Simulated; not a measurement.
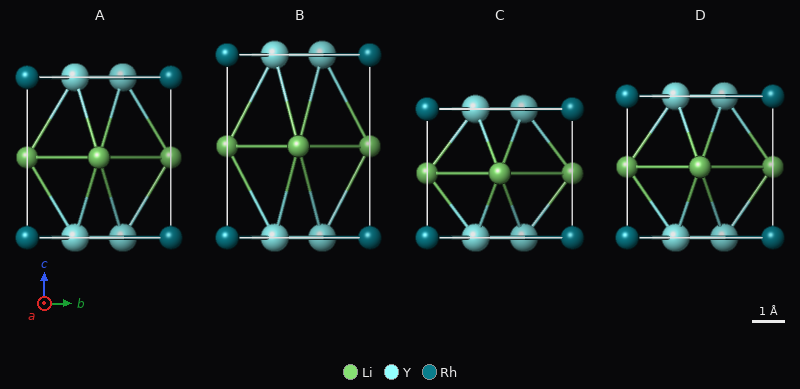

4 geometries from one relaxation of a crystal of Li₃Y₂Rh (built on the LaAl3Pd2 type) (coarse preliminary run), in shuffled order. Style: ball-and-stick. Shown: the cell of the calculation, along the a axis.

Case: LaAl3Pd2 type (P6/mmm, No. 191).

These are results of DFT PBE, scalar-relativistic, plane waves, PAW, not measurements. (plane-wave cutoff 420 eV; k-point mesh 6 × 6 × 4; occupations gaussian; smearing width 0.1 eV; no spin polarisation; cell and atoms relaxed; force threshold 0.04 eV/Å; at most 70 steps)

> Order the frames from highest to lowest energy.

C, D, A, B. They are steps 0, 2, 5, 12, at +3.553 eV per cell of the calculation, +1.891 eV per cell of the calculation, +0.549 eV per cell of the calculation relative to the last. Over 10 accepted moves (12 points after the start) the energy falls by 3.553 eV per cell of the calculation. All forces vanish by symmetry, so only the cell relaxes. Pressure: 12.64 GPa at the start and 0.01 GPa at the end. The SCF was repeated twice at an unchanged geometry on a basis and grid sized afresh for the cell, which shifted the energy by 0.224 eV per cell of the calculation at most. No atom moves by more than 0.005 Å relative to the cell. The drawn cell changes as follows: a = b 5.366 → 5.271 Å (−1.8 %), c 4.118 → 5.851 Å (+42.1 %); the volume changes by +37.1 %. Near-neighbour distances that change, for instance: Li–Y 2.577 → 3.298 Å, Y–Y 3.098 → 3.043 Å, Rh–Y 3.098 → 3.043 Å, Li–Li 2.683 → 2.636 Å. The space group stays P6/mmm (No. 191). The run took 69 s on 1 thread of Arm Neoverse V1, on a shared host, peak memory 0.42 GiB.

Limits of the set-up: the k-point mesh is coarse for a cell with partly filled bands.
